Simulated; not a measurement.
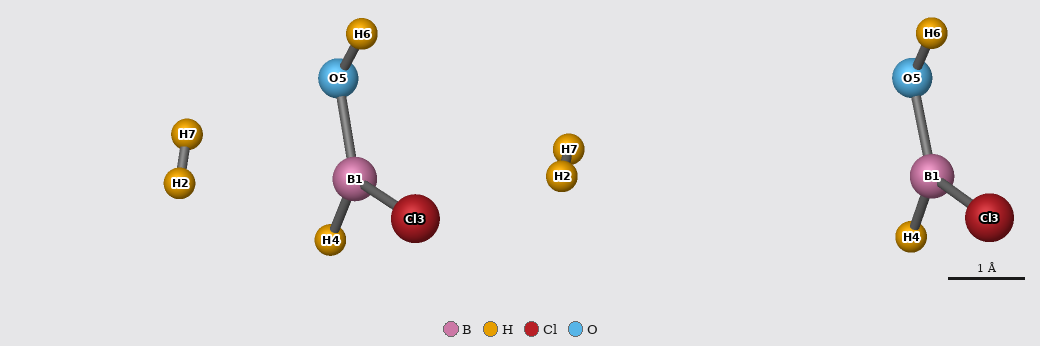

Two geometries of BH4OCl, drawn at one scale. One is the start of a relaxation, the other its converged end. The picture is a ball-and-stick view, seen face on.

Theory: RKS B3LYP/def2-mTZVP. Settings: no spin polarisation; force threshold 0.03 eV/Å; at most 50 steps.

Which one is relaxed?

The right one is the relaxed one. The run was meant to prepare an end point of a later path (reaction) calculation, from a guessed geometry; whether the relaxed structure still is that end point isn't judged here. After 18 accepted moves (21 points after the start) the energy has fallen by 6.25 kcal/mol. Largest force component: 1.5 eV/Å at the start, 0.013 eV/Å at the end. The line search rejected the trial steps at points 4, 9, 17 of the run, counted from 0. The forces were under the threshold at step 11 (counted from 0), but the run went on from there. H2 moves most after the best rigid fit: 1.88 Å. Largest moves by element: H 1.88 Å, B 0.77 Å, Cl 0.72 Å, O 0.72 Å. Among the contacts that change: H2–H7 0.706 → 0.742 Å, B1–O5 1.373 → 1.343 Å, B1–Cl3 1.781 → 1.786 Å. Cost: 42 s on 1 thread of Arm Neoverse V2, with other jobs on the host, peak memory 0.13 GiB.

Limits of the set-up: the start holds two separate molecules, 2.2 Å apart at their closest, whose relative position is a soft coordinate and is computed without a dispersion correction.
